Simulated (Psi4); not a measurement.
# U-wB97X-V/def2-SVP run of CrF3 (SMILES [F][Cr]([F])[F])

Aim: the vertical ionisation energy of CrF3 at U-wB97X-V/def2-SVP, from 2 runs. 

The calculation is run with Psi4 1.11.

7 further runs of the same task are left out: 7 that didn't finish.

### 1 Starting point

The species is CrF3 (4 atoms), meant as a quartet with charge 0. SMILES: `[F][Cr]([F])[F]`. Geometry: a GFN2-xTB relaxation, a rough one for these elements and not checked as a minimum.

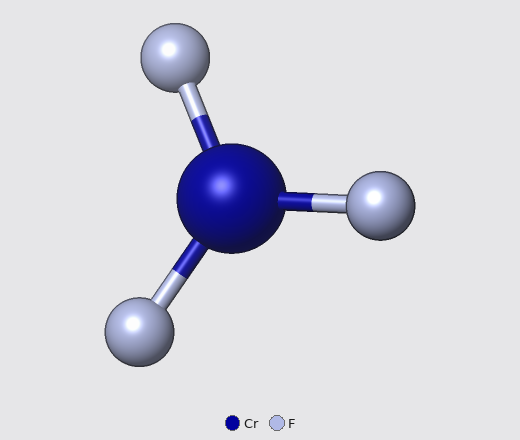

Viewed from a chosen angle; chromium blue, fluorine light blue.

### 2 A single-point energy at U-wB97X-V/def2-SVP

File job.py:

```python
import psi4

psi4.set_memory(1600000000)
psi4.set_num_threads(1)
psi4.core.set_output_file('crf3.out', False)

geom = psi4.geometry("""
0 4
Cr    -0.000100    -0.000070     0.001120
F      1.709760    -0.025850     0.011940
F     -0.832260     1.493720    -0.016600
F     -0.877400    -1.467800     0.003540
units angstrom
symmetry c1
""")

options = {'basis': 'def2-SVP', 'reference': 'uks', 'puream': True, 'e_convergence': 1e-09, 'd_convergence': 1e-08, 'scf_type': 'pk', 'dft_radial_points': 99, 'dft_spherical_points': 590, 'maxiter': 200}
psi4.set_options(options)

e, wfn = psi4.energy('WB97X-V', molecule=geom, return_wfn=True)
print('E =', round(e, 9))
```

The run is started by

```console
$ python job.py
```

crf3.out:

```text
[...]
  Running in c1 symmetry.
[...]
  Nuclear repulsion =  243.943519369601290
[...]
  Multiplicity = 4
[...]
  Nalpha       = 27
  Nbeta        = 24
[...]
    Number of basis functions: 73
[...]
   @UKS iter   1: -1343.37335841679078   -1.38755e+00   6.58591e-03 ADIIS/DIIS
[...]
   @UKS iter  16: -1343.48586542336193   -6.82121e-12   7.32591e-09 DIIS
[...]
   @S^2 Observed:                3.768433513E+00
[...]
    Orbital Energies [Eh]
    ---------------------
    Alpha Occupied:
       1A   -215.828658     2A    -24.978561     3A    -24.765657
       4A    -24.765629     5A    -24.765607     6A    -21.273651
       7A    -21.273647     8A    -21.257155     9A     -3.190402
      10A     -2.143390    11A     -2.143380    12A     -2.128212
      13A     -1.274016    14A     -1.261554    15A     -1.261524
      16A     -0.603380    17A     -0.603379    18A     -0.592423
      19A     -0.583894    20A     -0.583847    21A     -0.549968
      22A     -0.539146    23A     -0.539134    24A     -0.517708
      25A     -0.429269    26A     -0.429262    27A     -0.425671
    Alpha Virtual:
[...]
  @UKS Final Energy: -1343.48586542336193
   => Energetics <=
    Nuclear Repulsion Energy =            243.9435193696012902
    One-Electron Energy =               -2338.7005056095977125
    Two-Electron Energy =                 811.1692938951963470
    DFT Exchange-Correlation Energy =     -60.1108579897909436
    Empirical Dispersion Energy =           0.0000000000000000
    VV10 Nonlocal Energy =                  0.2126849112289438
    Total Energy =                      -1343.4858654233619291
[...]
 Multipole Moments:
 ------------------------------------------------------------------------------------
     Multipole            Electronic (a.u.)      Nuclear  (a.u.)        Total (a.u.)
 ------------------------------------------------------------------------------------
 L = 1.  Multiply by 2.5417464519 to convert [e a0] to [Debye]
 Dipole X            :         -0.0005508            0.0000798           -0.0004710
 Dipole Y            :         -0.0003666            0.0000559           -0.0003107
 Dipole Z            :          0.0043507           -0.0008939            0.0034567
 Magnitude           :                                                    0.0035025
[...]
```

On the terminal:

```text
E = -1343.485865423
```

Run time: 51 s. Hardware: 1 thread of AMD EPYC 7R13 (Zen 3), shared host; peak memory 0.65 GiB.

### 3 The triplet cation

File input.inp:

```
memory 1600 mb

molecule mol {
  1 3
  Cr
  F 1 r2
  F 1 r3 2 a3
  F 1 r4 3 a4 2 d4

  r2 = 1.710089
  r3 = 1.710033
  a3 = 119.98699
  r4 = 1.709939
  a4 = 120.01002
  d4 = -179.82665
  symmetry c1
}

set {
  basis                def2-SVP
  reference            uks
  puream               true
  e_convergence        1e-09
  d_convergence        1e-08
  scf_type             pk
  dft_radial_points    99
  dft_spherical_points 590
  maxiter              200
}

e_tot, wfn = energy('wb97x-v', return_wfn=True)
```

The run is started by

```console
$ psi4 -n 1 input.inp input.out
```

input.out:

```text
[...]
  Running in c1 symmetry.
[...]
  Nuclear repulsion =  243.943513743531838
[...]
  Multiplicity = 3
[...]
  Nalpha       = 26
  Nbeta        = 24
[...]
    Number of basis functions: 73
[...]
   @UKS iter   1: -1342.99491234463721   -1.00910e+00   5.10916e-03 DIIS/ADIIS
[...]
   @UKS iter  16: -1343.05134498733469   -2.95586e-12   6.10630e-09 DIIS
[...]
   @S^2 Observed:                2.033073066E+00
[...]
    Orbital Energies [Eh]
    ---------------------
    Alpha Occupied:
       1A   -216.260033     2A    -25.400274     3A    -25.083908
       4A    -25.083888     5A    -25.083869     6A    -21.693709
       7A    -21.693708     8A    -21.687919     9A     -3.566666
      10A     -2.509398    11A     -2.509392    12A     -2.507858
      13A     -1.577283    14A     -1.565104    15A     -1.565079
      16A     -0.915666    17A     -0.915632    18A     -0.913969
      19A     -0.913967    20A     -0.880887    21A     -0.847537
      22A     -0.826921    23A     -0.826916    24A     -0.810708
      25A     -0.777956    26A     -0.777950
    Alpha Virtual:
[...]
  @UKS Final Energy: -1343.05134498733469
   => Energetics <=
    Nuclear Repulsion Energy =            243.9435137435318381
    One-Electron Energy =               -2321.1898822718658266
    Two-Electron Energy =                 793.7600883664724734
    DFT Exchange-Correlation Energy =     -59.7751101974498482
    Empirical Dispersion Energy =           0.0000000000000000
    VV10 Nonlocal Energy =                  0.2100453719768131
    Total Energy =                      -1343.0513449873346872
[...]
 Multipole Moments:
 ------------------------------------------------------------------------------------
     Multipole            Electronic (a.u.)      Nuclear  (a.u.)        Total (a.u.)
 ------------------------------------------------------------------------------------
 L = 1.  Multiply by 2.5417464519 to convert [e a0] to [Debye]
 Dipole X            :         -0.0049462            0.0008939           -0.0040523
 Dipole Y            :         -0.0003426            0.0000646           -0.0002780
 Dipole Z            :         -0.0004229            0.0000734           -0.0003495
 Magnitude           :                                                    0.0040768
[...]
```

Run time: 52 s. Hardware: 1 thread of AMD EPYC 7R13 (Zen 3), shared host; peak memory 0.65 GiB.

### 4 Outcome

Level: U-wB97X-V/def2-SVP.

| quantity | value |
| --- | --- |
| quartet CrF3: total energy | -1343.48587 Eh |
| quartet CrF3: dipole moment | 0.01 D |
| quartet CrF3: HOMO energy (highest over α and β) | -11.58 eV |
| quartet CrF3: LUMO energy (lowest over α and β) | -1.18 eV |
| quartet CrF3: ⟨S²⟩ | 3.768 |
| triplet cation: total energy | -1343.05134 Eh |
| triplet cation: HOMO energy (highest over α and β) | -21.17 eV |
| triplet cation: LUMO energy (lowest over α and β) | -11.88 eV |
| triplet cation: ⟨S²⟩ | 2.033 |
| vertical ionisation energy (to the triplet cation) | 11.824 eV |

In words: The vertical ionisation energy comes to 11.82 eV (1141 kJ/mol).
